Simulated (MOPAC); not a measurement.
# CH$_{6}$BClOSi: geometry relaxation (part 2 of 3)

CH$_{6}$BClOSi; PM6-DH+, closed shell, dispersion DH+ (MOPAC 23.2.5). The atoms were displaced at random from an optimised geometry.

Geometry of the input (Å):
```
C  -0.7500  -0.9895  1.6657
B  0.0318  -0.5608  0.3775
Cl 1.2540  -1.6686  -0.2896
O  -0.1806  0.6001  -0.2313
Si 0.4769  1.3096  -1.5867
H  -0.0537  -1.1605  2.4979
H  -1.4650  -0.2356  1.9725
H  -1.2596  -1.9298  1.5032
H  -0.1933  2.6093  -1.7662
H  1.9553  1.5027  -1.4006
H  0.2284  0.4337  -2.7678
```

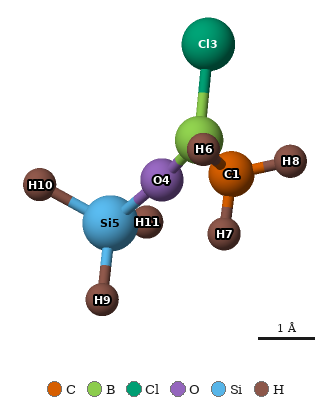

*The geometry at step 22 of the log (ball-and-stick view, seen at a tilt; atoms are numbered from 1 in the order of the input).*

## Trajectory as extended XYZ, continued
```
11
Properties=species:S:1:pos:R:3:forces:R:3 step=3 energy=-6.03804
C    -0.7557   -1.0005    1.6864    0.2420   0.0215   0.4436
B     0.0212   -0.5642    0.4169   -0.0043  -0.6834   0.2568
Cl    1.2523   -1.6742   -0.2889   -0.0827  -0.0486   0.2129
O    -0.1619    0.5784   -0.2715    0.0530  -0.1678   0.3165
Si    0.4836    1.3389   -1.6034    0.2151   0.5554  -1.2228
H    -0.0467   -1.1643    2.5275   -0.2689   0.0504  -0.3428
H    -1.4724   -0.2313    1.9809   -0.0499  -0.0614   0.0174
H    -1.2692   -1.9492    1.5009   -0.0086   0.0585   0.0126
H    -0.2016    2.6269   -1.7627    0.0122  -0.0351   0.0704
H     1.9319    1.5065   -1.4036   -0.1272   0.0660   0.0444
H     0.2250    0.4452   -2.7600    0.0192   0.2446   0.1909
11
Properties=species:S:1:pos:R:3:forces:R:3 step=5 energy=-6.08020
C    -0.7549   -1.0061    1.7119   -0.1740   0.0971  -0.5245
B     0.0143   -0.5889    0.4231   -0.0464   0.3064  -0.2043
Cl    1.2493   -1.6824   -0.2749   -0.0003  -0.2017   0.1667
O    -0.1486    0.5676   -0.2870    0.2238  -0.5255   0.2953
Si    0.4851    1.3673   -1.6296   -0.0560  -0.0756  -0.1583
H    -0.0517   -1.1681    2.5118    0.2130  -0.0590   0.3401
H    -1.4764   -0.2395    1.9899   -0.0687   0.0117   0.0871
H    -1.2725   -1.9500    1.5063   -0.0314   0.0258   0.0813
H    -0.2054    2.6455   -1.7526   -0.0477   0.1078  -0.0052
H     1.9248    1.5201   -1.3995   -0.0115   0.1275  -0.0307
H     0.2244    0.4677   -2.7641   -0.0008   0.1854  -0.0475
11
Properties=species:S:1:pos:R:3:forces:R:3 step=6 energy=-6.10343
C    -0.7559   -1.0048    1.7087   -0.2036   0.0539  -0.1696
B     0.0090   -0.5940    0.4210    0.1162   0.0904  -0.1122
Cl    1.2474   -1.6950   -0.2588    0.0703  -0.3090   0.1305
O    -0.1268    0.5468   -0.2915    0.1564   0.1311  -0.2467
Si    0.4791    1.3876   -1.6459   -0.1169  -0.2908   0.4003
H    -0.0518   -1.1724    2.5154    0.1681  -0.0129   0.1988
H    -1.4799   -0.2477    2.0061   -0.0406   0.0515   0.0280
H    -1.2755   -1.9479    1.5223   -0.0582  -0.0503   0.0074
H    -0.2119    2.6711   -1.7445   -0.0519   0.0509  -0.0121
H     1.9172    1.5400   -1.4025   -0.0013   0.1454  -0.0721
H     0.2221    0.4957   -2.7785   -0.0386   0.1398  -0.1523
11
Properties=species:S:1:pos:R:3:forces:R:3 step=8 energy=-6.15091
C    -0.7621   -0.9966    1.7028   -0.1187  -0.0127   0.2018
B     0.0082   -0.6014    0.4087    0.2638  -0.2223   0.0495
Cl    1.2498   -1.7563   -0.2045   -0.0872  -0.1297   0.1462
O    -0.0698    0.5168   -0.3388   -0.0893   0.1768  -0.1476
Si    0.4518    1.4341   -1.6582    0.1286  -0.1312   0.0928
H    -0.0449   -1.1759    2.5182   -0.0114   0.0874  -0.1383
H    -1.4902   -0.2566    2.0441    0.0883   0.0392  -0.1402
H    -1.2857   -1.9484    1.5512    0.0154   0.0531  -0.0956
H    -0.2346    2.7329   -1.7140   -0.0678  -0.1416   0.0558
H     1.8927    1.6190   -1.4421   -0.0460   0.1015  -0.0518
H     0.2101    0.6012   -2.8478   -0.0757   0.1795   0.0276
11
Properties=species:S:1:pos:R:3:forces:R:3 step=10 energy=-6.18696
C    -0.7655   -0.9853    1.6953    0.0185   0.0416  -0.0478
B     0.0293   -0.6163    0.3980    0.0539  -0.0683   0.0414
Cl    1.2459   -1.8234   -0.1398   -0.0411  -0.0315   0.0333
O    -0.0242    0.4887   -0.3861   -0.0844  -0.1674   0.1407
Si    0.4261    1.4752   -1.6616    0.2710   0.0381  -0.2339
H    -0.0327   -1.1621    2.4951   -0.0447   0.0773  -0.0384
H    -1.4924   -0.2480    2.0358    0.0908   0.0863  -0.1366
H    -1.2916   -1.9368    1.5470    0.0280   0.0633  -0.0850
H    -0.2672    2.7665   -1.6557   -0.1623  -0.1299   0.1263
H     1.8638    1.7180   -1.5148   -0.0118   0.0090   0.0554
H     0.1866    0.7372   -2.9136   -0.1179   0.0816   0.1446
11
Properties=species:S:1:pos:R:3:forces:R:3 step=11 energy=-6.20529
C    -0.7639   -0.9740    1.6865    0.0917  -0.0408  -0.2012
B     0.0469   -0.6208    0.3957   -0.0416  -0.0812  -0.0286
Cl    1.2430   -1.8557   -0.1100    0.0305   0.0008  -0.0377
O    -0.0116    0.4729   -0.4027    0.0367  -0.1747   0.1091
Si    0.4170    1.4871   -1.6619    0.2686   0.2250  -0.0800
H    -0.0259   -1.1443    2.4800   -0.0953   0.0490   0.0636
H    -1.4875   -0.2303    1.9990   -0.0046   0.1550  -0.0230
H    -1.2915   -1.9252    1.5244    0.0519   0.1034  -0.0068
H    -0.2923    2.7646   -1.6016   -0.1925  -0.0917   0.1299
H     1.8497    1.7691   -1.5515    0.0099  -0.0565   0.0998
H     0.1667    0.8083   -2.9278   -0.1552  -0.0883  -0.0250
11
Properties=species:S:1:pos:R:3:forces:R:3 step=13 energy=-6.23733
C    -0.7540   -0.9441    1.6639   -0.0752  -0.0122  -0.0766
B     0.0717   -0.6398    0.3789   -0.0864   0.0213  -0.0777
Cl    1.2415   -1.9062   -0.0639    0.2138  -0.0766  -0.1893
O     0.0042    0.4363   -0.4341    0.2679   0.0224  -0.1812
Si    0.4080    1.5124   -1.6603   -0.0701  -0.0277   0.1632
H    -0.0277   -1.0985    2.4719   -0.1778   0.0439   0.0734
H    -1.4755   -0.1736    1.9244    0.0441   0.0489   0.0353
H    -1.2872   -1.8918    1.4963    0.0253   0.1045   0.1019
H    -0.3563    2.7388   -1.4610   -0.1552   0.0043   0.0404
H     1.8278    1.8382   -1.5766    0.1004  -0.0756   0.0823
H     0.1156    0.9005   -2.9562   -0.0869  -0.0533   0.0283
11
Properties=species:S:1:pos:R:3:forces:R:3 step=14 energy=-6.25631
C    -0.7512   -0.9182    1.6472   -0.0301   0.2283   0.0858
B     0.0835   -0.6537    0.3620    0.0169  -0.0349  -0.1083
Cl    1.2464   -1.9452   -0.0348    0.1738  -0.0031  -0.2065
O     0.0245    0.4044   -0.4720    0.3208   0.0286  -0.1742
Si    0.3987    1.5327   -1.6566   -0.2472  -0.0022   0.3932
H    -0.0395   -1.0582    2.4748   -0.2015   0.0681  -0.0074
H    -1.4660   -0.1258    1.8762    0.0872  -0.0367   0.0284
H    -1.2840   -1.8579    1.4990   -0.1224  -0.0927   0.0814
H    -0.4113    2.7175   -1.3460   -0.0161  -0.0640  -0.0767
H     1.8149    1.8817   -1.5722    0.0659  -0.0675   0.0242
H     0.0738    0.9633   -2.9613   -0.0473  -0.0238  -0.0399
11
Properties=species:S:1:pos:R:3:forces:R:3 step=16 energy=-6.28576
C    -0.7525   -0.8635    1.6239   -0.0742  -0.0527   0.0997
B     0.0947   -0.6838    0.3304    0.0852  -0.0891   0.1308
Cl    1.2587   -1.9837   -0.0158    0.1162  -0.0587  -0.1569
O     0.0667    0.3515   -0.5304    0.1651  -0.0093   0.0332
Si    0.3786    1.5538   -1.6272   -0.0851  -0.0256   0.1227
H    -0.0759   -0.9860    2.4794   -0.0347   0.1195  -0.0314
H    -1.4526   -0.0514    1.8187    0.0434  -0.0217  -0.0468
H    -1.2895   -1.8136    1.5329   -0.1424   0.0347   0.0134
H    -0.4831    2.6685   -1.2304    0.0329   0.0685  -0.0764
H     1.8032    1.9128   -1.5374   -0.1334  -0.0232  -0.0337
H     0.0183    1.0283   -2.9436    0.0269   0.0577  -0.0545
11
Properties=species:S:1:pos:R:3:forces:R:3 step=18 energy=-6.30400
C    -0.7640   -0.8342    1.6124    0.1463  -0.0556  -0.0218
B     0.1095   -0.7065    0.3250    0.1201  -0.1221   0.0793
Cl    1.2671   -2.0173   -0.0069    0.0226  -0.0459  -0.0538
O     0.1182    0.3132   -0.5591   -0.0225   0.0272   0.1723
Si    0.3544    1.5676   -1.6046    0.0822   0.0219  -0.2402
H    -0.0982   -0.9213    2.4788    0.0074   0.0820  -0.0002
H    -1.4477   -0.0057    1.7686   -0.0561   0.0493  -0.0559
H    -1.3094   -1.7789    1.5590   -0.1607  -0.0087  -0.0157
H    -0.5248    2.6605   -1.1984    0.0156   0.0569   0.0534
H     1.7778    1.9488   -1.5388   -0.1952  -0.0167   0.0126
H    -0.0128    1.1075   -2.9498    0.0401   0.0117   0.0700
11
Properties=species:S:1:pos:R:3:forces:R:3 step=19 energy=-6.31311
C    -0.7662   -0.8209    1.6025    0.0942   0.0111  -0.0111
B     0.1227   -0.7189    0.3226    0.0490  -0.1115   0.1466
Cl    1.2707   -2.0308   -0.0077    0.0537  -0.0997  -0.0456
O     0.1358    0.3038   -0.5571   -0.0348   0.0489   0.0938
Si    0.3451    1.5657   -1.5955    0.0043   0.1817  -0.1875
H    -0.1100   -0.8797    2.4802   -0.0378   0.0447  -0.0368
H    -1.4453    0.0243    1.7219    0.0035  -0.0586  -0.0479
H    -1.3241   -1.7610    1.5628   -0.0978   0.0491   0.0086
H    -0.5455    2.6499   -1.1753    0.0609  -0.0013   0.0571
H     1.7600    1.9607   -1.5363   -0.1201  -0.0023   0.0178
H    -0.0284    1.1382   -2.9438    0.0248  -0.0620   0.0051
11
Properties=species:S:1:pos:R:3:forces:R:3 step=21 energy=-6.32308
C    -0.7684   -0.7974    1.5834    0.0381   0.0069   0.0186
B     0.1476   -0.7393    0.3217    0.0115  -0.0074   0.0316
Cl    1.2789   -2.0629   -0.0069    0.0057  -0.0320  -0.0252
O     0.1624    0.2948   -0.5484    0.0169   0.0325  -0.0715
Si    0.3263    1.5707   -1.5865   -0.0751   0.0662   0.0338
H    -0.1327   -0.8099    2.4767   -0.0543   0.0006  -0.0234
H    -1.4404    0.0613    1.6344   -0.0012  -0.0376   0.0015
H    -1.3513   -1.7228    1.5746   -0.0132   0.0327   0.0115
H    -0.5745    2.6308   -1.1239    0.0603  -0.0124   0.0213
H     1.7285    1.9829   -1.5279    0.0007   0.0426  -0.0074
H    -0.0523    1.1751   -2.9424    0.0104  -0.0921   0.0092
11
Properties=species:S:1:pos:R:3:forces:R:3 step=22 energy=-6.32456
C    -0.7680   -0.7944    1.5810   -0.0003  -0.0245   0.0088
B     0.1510   -0.7413    0.3225    0.0237   0.0409  -0.0514
Cl    1.2802   -2.0666   -0.0084   -0.0119  -0.0060  -0.0183
O     0.1649    0.2954   -0.5477    0.0238  -0.0234  -0.0355
Si    0.3233    1.5725   -1.5858   -0.0263  -0.0234   0.0887
H    -0.1384   -0.8012    2.4758   -0.0138  -0.0012   0.0229
H    -1.4405    0.0620    1.6231   -0.0262   0.0213   0.0056
H    -1.3565   -1.7160    1.5792    0.0030   0.0073  -0.0028
H    -0.5740    2.6283   -1.1156    0.0224   0.0239   0.0108
H     1.7251    1.9845   -1.5237    0.0068   0.0538  -0.0228
H    -0.0529    1.1666   -2.9386   -0.0012  -0.0688  -0.0060
11
Properties=species:S:1:pos:R:3:forces:R:3 step=24 energy=-6.32659
C    -0.7677   -0.7876    1.5763   -0.0250   0.0064  -0.0096
B     0.1572   -0.7435    0.3202   -0.0093  -0.0026  -0.0120
Cl    1.2815   -2.0729   -0.0084   -0.0162   0.0007  -0.0071
O     0.1716    0.2896   -0.5541    0.0289  -0.0280   0.0255
Si    0.3182    1.5749   -1.5789    0.0480  -0.0210   0.0015
H    -0.1485   -0.7862    2.4772    0.0100  -0.0033   0.0231
H    -1.4418    0.0691    1.6057   -0.0080   0.0280   0.0025
H    -1.3629   -1.7041    1.5816    0.0175  -0.0232  -0.0183
H    -0.5755    2.6267   -1.0942    0.0002   0.0190  -0.0123
H     1.7192    1.9995   -1.5280   -0.0308   0.0356  -0.0160
H    -0.0565    1.1508   -2.9292   -0.0153  -0.0115   0.0229
11
Properties=species:S:1:pos:R:3:forces:R:3 step=26 energy=-6.32766
C    -0.7691   -0.7859    1.5756   -0.0179   0.0088  -0.0106
B     0.1587   -0.7444    0.3210   -0.0099  -0.0235   0.0219
Cl    1.2810   -2.0743   -0.0099   -0.0126  -0.0142   0.0023
O     0.1766    0.2876   -0.5531    0.0295   0.0297   0.0220
Si    0.3173    1.5747   -1.5759    0.0472   0.0201  -0.0279
H    -0.1521   -0.7831    2.4793   -0.0127  -0.0104  -0.0049
H    -1.4440    0.0715    1.6023    0.0090   0.0058   0.0024
H    -1.3639   -1.7032    1.5754    0.0222  -0.0101  -0.0006
H    -0.5727    2.6321   -1.0946   -0.0098  -0.0110  -0.0096
H     1.7129    2.0157   -1.5410   -0.0119   0.0112   0.0048
H    -0.0580    1.1373   -2.9201   -0.0330  -0.0064   0.0002
11
Properties=species:S:1:pos:R:3:forces:R:3 step=27 energy=-6.32808
C    -0.7703   -0.7855    1.5751   -0.0088  -0.0022  -0.0055
B     0.1589   -0.7453    0.3216    0.0006  -0.0042   0.0196
Cl    1.2805   -2.0756   -0.0105   -0.0170  -0.0141   0.0042
O     0.1798    0.2888   -0.5500    0.0325   0.0437   0.0053
Si    0.3173    1.5746   -1.5758    0.0272   0.0235  -0.0153
H    -0.1536   -0.7831    2.4795   -0.0189  -0.0108  -0.0102
H    -1.4444    0.0728    1.6017    0.0102  -0.0068   0.0003
H    -1.3631   -1.7043    1.5724    0.0142   0.0000   0.0072
H    -0.5725    2.6339   -1.0977   -0.0145  -0.0205  -0.0058
H     1.7093    2.0241   -1.5466    0.0072   0.0015   0.0081
H    -0.0604    1.1320   -2.9171   -0.0327  -0.0101  -0.0078
11
Properties=species:S:1:pos:R:3:forces:R:3 step=29 energy=-6.32892
C    -0.7727   -0.7854    1.5722    0.0128  -0.0071   0.0139
B     0.1609   -0.7461    0.3229    0.0300   0.0360  -0.0108
Cl    1.2782   -2.0803   -0.0111   -0.0320   0.0053   0.0030
O     0.1903    0.2946   -0.5416    0.0377   0.0220  -0.0135
Si    0.3169    1.5751   -1.5772   -0.0054   0.0081   0.0124
H    -0.1590   -0.7830    2.4784   -0.0093  -0.0058  -0.0012
H    -1.4439    0.0752    1.5973   -0.0045  -0.0228  -0.0034
H    -1.3606   -1.7067    1.5694   -0.0164   0.0027   0.0045
H    -0.5767    2.6320   -1.1027   -0.0275  -0.0160   0.0006
H     1.7022    2.0423   -1.5549    0.0265  -0.0145  -0.0032
H    -0.0708    1.1200   -2.9122   -0.0119  -0.0078  -0.0024
11
Properties=species:S:1:pos:R:3:forces:R:3 step=30 energy=-6.32935
C    -0.7736   -0.7857    1.5699    0.0196   0.0012   0.0190
B     0.1634   -0.7455    0.3233    0.0351   0.0400  -0.0208
Cl    1.2760   -2.0838   -0.0104   -0.0315   0.0129  -0.0012
O     0.1982    0.2980   -0.5382    0.0339   0.0013  -0.0100
Si    0.3159    1.5761   -1.5778   -0.0093  -0.0023   0.0184
H    -0.1628   -0.7822    2.4778    0.0006  -0.0030   0.0054
H    -1.4434    0.0757    1.5923   -0.0165  -0.0228  -0.0020
H    -1.3600   -1.7074    1.5687   -0.0247   0.0010  -0.0044
H    -0.5820    2.6284   -1.1028   -0.0303  -0.0067   0.0028
H     1.6990    2.0512   -1.5587    0.0204  -0.0192  -0.0123
H    -0.0783    1.1146   -2.9096    0.0027  -0.0025   0.0050
11
Properties=species:S:1:pos:R:3:forces:R:3 step=32 energy=-6.33019
C    -0.7739   -0.7865    1.5656    0.0134   0.0163   0.0062
B     0.1708   -0.7419    0.3244    0.0146   0.0085  -0.0050
Cl    1.2700   -2.0903   -0.0077   -0.0032   0.0025  -0.0141
O     0.2167    0.3035   -0.5341    0.0140  -0.0134   0.0081
Si    0.3128    1.5786   -1.5781   -0.0009  -0.0065   0.0072
H    -0.1704   -0.7810    2.4778    0.0088  -0.0036   0.0095
H    -1.4446    0.0733    1.5811   -0.0336  -0.0010   0.0080
H    -1.3612   -1.7081    1.5630   -0.0071   0.0041  -0.0155
H    -0.5962    2.6197   -1.0999   -0.0183   0.0056   0.0057
H     1.6935    2.0651   -1.5709   -0.0058  -0.0169  -0.0180
H    -0.0927    1.1063   -2.9033    0.0182   0.0047   0.0081
11
Properties=species:S:1:pos:R:3:forces:R:3 step=34 energy=-6.33064
C    -0.7741   -0.7865    1.5648   -0.0031   0.0071  -0.0060
B     0.1749   -0.7389    0.3266   -0.0001  -0.0144   0.0134
Cl    1.2670   -2.0918   -0.0077    0.0126  -0.0100  -0.0134
O     0.2253    0.3060   -0.5310    0.0022   0.0071   0.0087
Si    0.3112    1.5789   -1.5776   -0.0005   0.0070  -0.0116
H    -0.1734   -0.7834    2.4792   -0.0073  -0.0083   0.0001
H    -1.4498    0.0693    1.5805   -0.0166   0.0130   0.0101
H    -1.3626   -1.7081    1.5520    0.0132   0.0048   0.0011
H    -0.6025    2.6173   -1.0997   -0.0003  -0.0020   0.0047
H     1.6909    2.0671   -1.5845   -0.0038  -0.0041  -0.0020
H    -0.0956    1.1003   -2.8990    0.0037  -0.0002  -0.0050
11
Properties=species:S:1:pos:R:3:forces:R:3 step=35 energy=-6.33075
C    -0.7757   -0.7863    1.5650    0.0042  -0.0020   0.0088
B     0.1746   -0.7385    0.3284    0.0124   0.0117  -0.0073
Cl    1.2672   -2.0912   -0.0103   -0.0051   0.0058  -0.0042
O     0.2266    0.3092   -0.5262    0.0035  -0.0049  -0.0024
Si    0.3117    1.5777   -1.5787   -0.0097  -0.0045   0.0014
H    -0.1751   -0.7872    2.4795   -0.0054  -0.0016   0.0045
H    -1.4526    0.0692    1.5854   -0.0014  -0.0019  -0.0010
H    -1.3611   -1.7092    1.5490   -0.0076  -0.0028   0.0028
H    -0.6018    2.6172   -1.1033   -0.0036  -0.0004   0.0020
H     1.6903    2.0667   -1.5877    0.0091  -0.0007  -0.0036
H    -0.0950    1.0939   -2.8986    0.0036   0.0012  -0.0009
11
Properties=species:S:1:pos:R:3:forces:R:3 step=37 energy=-6.33079
C    -0.7760   -0.7870    1.5653    0.0012  -0.0012   0.0009
B     0.1761   -0.7369    0.3297   -0.0022  -0.0024   0.0027
Cl    1.2661   -2.0908   -0.0112    0.0029  -0.0014  -0.0024
O     0.2295    0.3106   -0.5248   -0.0041   0.0008   0.0015
Si    0.3113    1.5774   -1.5792    0.0030   0.0001  -0.0036
H    -0.1771   -0.7891    2.4810   -0.0067  -0.0005   0.0016
H    -1.4544    0.0673    1.5855    0.0040   0.0014   0.0004
H    -1.3619   -1.7099    1.5471    0.0018  -0.0002   0.0012
H    -0.6036    2.6159   -1.1036    0.0009  -0.0003  -0.0001
H     1.6905    2.0661   -1.5912   -0.0007   0.0023  -0.0012
H    -0.0953    1.0912   -2.8981   -0.0001   0.0014  -0.0010
11
Properties=species:S:1:pos:R:3:forces:R:3 step=38 energy=-6.33080
C    -0.7761   -0.7872    1.5656    0.0021  -0.0004   0.0018
B     0.1759   -0.7369    0.3298   -0.0009  -0.0016   0.0015
Cl    1.2662   -2.0905   -0.0114    0.0019  -0.0006  -0.0019
O     0.2289    0.3107   -0.5246   -0.0034  -0.0002   0.0013
Si    0.3115    1.5772   -1.5793    0.0019   0.0002  -0.0027
H    -0.1771   -0.7894    2.4812   -0.0064  -0.0003   0.0011
H    -1.4543    0.0673    1.5860    0.0038   0.0004   0.0004
H    -1.3618   -1.7101    1.5474    0.0005  -0.0006   0.0009
H    -0.6031    2.6162   -1.1041    0.0001  -0.0001  -0.0002
H     1.6908    2.0658   -1.5910    0.0003   0.0018  -0.0015
H    -0.0949    1.0911   -2.8983    0.0002   0.0014  -0.0006
11
Properties=species:S:1:pos:R:3:forces:R:3 step=40 energy=-6.33081
C    -0.7762   -0.7882    1.5669    0.0023   0.0007   0.0011
B     0.1751   -0.7365    0.3306    0.0006  -0.0003   0.0000
Cl    1.2665   -2.0891   -0.0128   -0.0002   0.0000   0.0003
O     0.2270    0.3113   -0.5236   -0.0006  -0.0004  -0.0002
Si    0.3125    1.5765   -1.5801   -0.0001   0.0003   0.0009
H    -0.1780   -0.7911    2.4829   -0.0028   0.0003  -0.0006
H    -1.4542    0.0666    1.5877    0.0022  -0.0011   0.0003
H    -1.3617   -1.7113    1.5482   -0.0009   0.0003  -0.0009
H    -0.6013    2.6168   -1.1063   -0.0013   0.0004  -0.0007
H     1.6919    2.0645   -1.5911    0.0005  -0.0005  -0.0009
H    -0.0931    1.0900   -2.8992    0.0002   0.0004   0.0008
```

Run time: the MOPAC run behind this (11 atoms in its input) took 0.59 s (wall time) on one thread of AMD EPYC 7R43 (Zen 3). Launch command: `mopac ch6bclosi.mop`. The host was shared, so the time is rough.
